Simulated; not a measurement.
# States layer by layer in Ag(110)

The density of states of Ag(110), projected onto the atoms of each layer (PBE, 10 × 14 k-points in the plane). Symbols along the top name the layers, the dashed line is the Fermi level. The brightest or darkest 1 % of values share one colour.

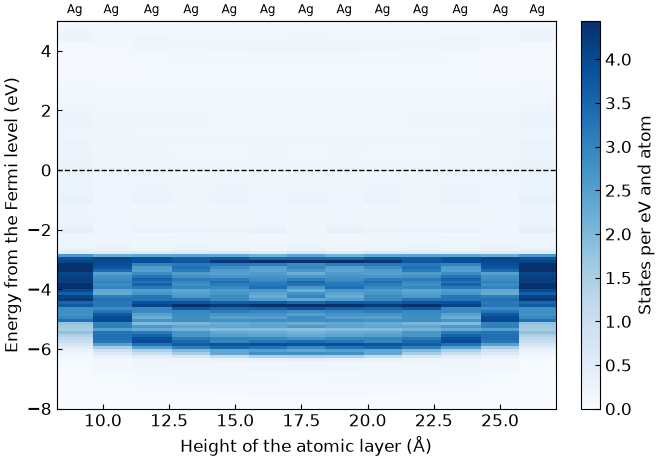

Within 1 eV of the Fermi level the lowest layer holds 0.26 states per eV and atom, the topmost 0.26 and the middle one 0.19. Of the filled states down to −8 eV, those at the surface spread less (root-mean-square width 1.05 eV) than those in the middle (1.25 eV), as atoms with fewer neighbours have narrower bands.

Values given without a source come from calculations.

The run (SCF, bands and DOS, PBE, Ag, 13 atoms, k-mesh 10×14×1, cutoff 420 eV) took 8.8 min on 4 threads of Arm Neoverse V1, shared host.
